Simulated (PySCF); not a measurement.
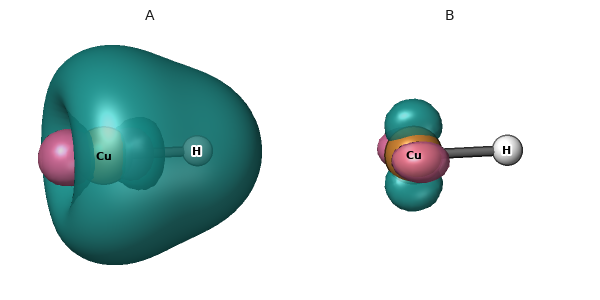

Figure 1: CuH. Two frontier orbitals, each drawn at the value that holds 80 % of its norm (teal and pink are the two phases), in no order; of a degenerate pair one member is drawn.

These are results of PBE0/def2-TZVPP, non-relativistic Hamiltonian with scalar-relativistic core potentials where named, at a bond length of 1.482 Å in PySCF, not measurements.

### Label each orbital by symmetry, say whether it is occupied, and order them by energy.

Orbital B: δ, occupied, −7.88 eV; almost wholly on Cu.
Orbital A: σ, occupied, −6.65 eV; mainly on Cu (75 %).
